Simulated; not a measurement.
# Zr2NS2 MXene monolayer: dipole of the cell against applied field, fitted and tested on a withheld row

System: Zr2NS2 MXene monolayer, 2 S, 2 Zr and 1 N in the cell. Cell as run: a = 3.409, b = 3.409, c = 23.724 Å, angles 90.0, 90.0, 120.0°, 5 atoms. From the study “Zr2NS2 MXene monolayer in a perpendicular field”.

Method: plane-wave DFT, PBE-D3(BJ), built-in PAW (set soft_1); response to a field along the normal, atoms held; PAW set soft_1. The program's warnings: xc potential rough in thin density. There is no gap over 0.03 eV, with or without the field. The main runs have no spin polarisation; a magnetic state could lie lower and would change these results. The field series itself is without spin-orbit coupling.

Results; the value marked ? is withheld:

```
applied field (V/Å)  dipole of the cell (e·Å)
               -0.2                   -0.0832
               -0.1                         ?
                  0                    0.0000
                0.1                    0.0416
                0.2                    0.0832
               0.35                    0.1457
```

Fit the rows given and predict the dipole of the cell at applied field = -0.1 V/Å.

**Law.** In a weak field the induced dipole is proportional to the field, so the points should lie on a straight line whose intercept is the permanent dipole. In symbols, p = c0 + c1 F, with dipole of the cell in e·Å.

**Fit.** Least squares on 5 rows: the means are 0.09 for F and 0.03746 for the value; the sums about the means are Sxx = 0.172 and Sxy = 0.071578. So c1 = Sxy/Sxx = 0.416151 and c0 = 0.03746 − c1 × 0.09 = 6.3953e-6.

```
applied field (V/Å)  computed       fit  computed − fit
               -0.2   -0.0832  -0.08322         0.00002
                  0    0.0000   0.00001        -0.00001
                0.1    0.0416   0.04162        -0.00002
                0.2    0.0832   0.08324        -0.00004
               0.35    0.1457   0.14566         0.00004
```

The slope, 0.416 e Å²/V, is the response of the cell; times 14.40 eV Å it is a polarisability volume α of 5.99 Å³. Over the cell's area of 10.07 Å², 4πα/A = 7.48 Å, which in a slab model is d (1 − 1/ε).

**Prediction.** At applied field = -0.1 V/Å the law predicts -0.04161 e·Å. The computed value is -0.0416 e·Å, within one unit of its last digit of the prediction. The row lies between fitted rows, so this is an interpolation. The miss is of the size of the rounding of the printed values.

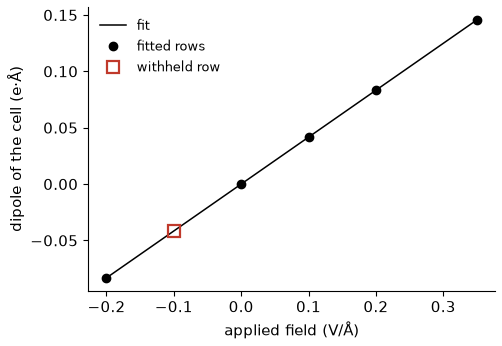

The rows, the fitted law and the withheld row.

Wall times in the study that this comes from, which may hold more runs than are used here (PBE-D3(BJ), Zr2S2N, 5 atoms, k-mesh 18×18×1, cutoff 420 eV), all on 4 threads of Arm Neoverse V2, shared host:

| run | runs | wall time |
| --- | --- | --- |
| SCF, bands and DOS | 2 | 19 s each |
| SCF and bands | 4 | 10 s each |

[Logs are printed without paths, hosts, clocks, repeated set-up lines and the standing remarks that a program may print on its own settings, such as how far it seeks lower states.]

[Hosts, paths, dates, database ids (printed as entryN), source tags and the programs' standing remarks are cut or masked in the printed files.]

[Maps of the electrostatic potential energy from the program leave out the sawtooth potential of an applied field or a dipole correction, so their vacuum need not be flat; planar profiles and work functions include it.]
